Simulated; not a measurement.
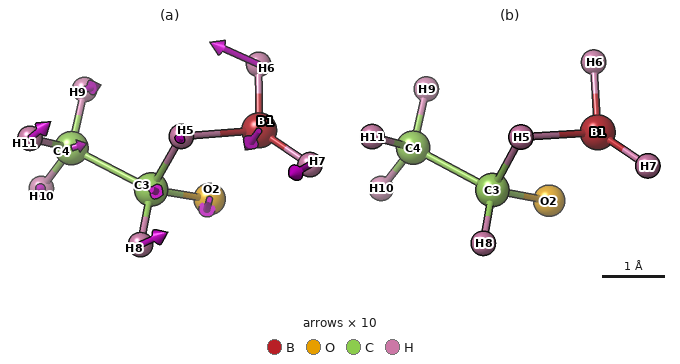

The structure of C₂H₇BO before (left) and after (right) a constrained relaxation, at one scale. The purple arrows give the displacements, 10 times their true length.

Style: ball-and-stick. Shown at a tilt.

The reaction that was planned forms B1–H5 and breaks B1–O2, C3–H5 (atoms numbered from 1 in input order).

All numbers below come from RKS PBE0-D4/def2-SVP. Settings: held fixed: the distance between atoms 1 (B) and 5 (H), the distance between atoms 1 (B) and 2 (O), the distance between atoms 3 (C) and 5 (H), counting from 1; force threshold 0.08 eV/Å; at most 120 steps.

> What changed between the two?

The optimiser took 4 steps. The largest move after the best rigid fit is that of H6, 0.093 Å. Largest moves by element: H 0.093 Å, O 0.066 Å, B 0.058 Å, C 0.037 Å. Among the contacts that change: B1–H6 1.160 → 1.202 Å, C4–H10 1.089 → 1.101 Å, C3–H8 1.101 → 1.111 Å, C3–C4 1.516 → 1.509 Å. Bond angles that change, for instance: H5–C3–H8 98.9° → 94.6°, O2–C3–H5 108.2° → 111.3°, C4–C3–H5 103.3° → 101.2°.

The PBE0-D4/def2-SVP run behind this (11 atoms in its input) took 4.4 s of wall time on 4 threads (processor not recorded). The program was a development build.
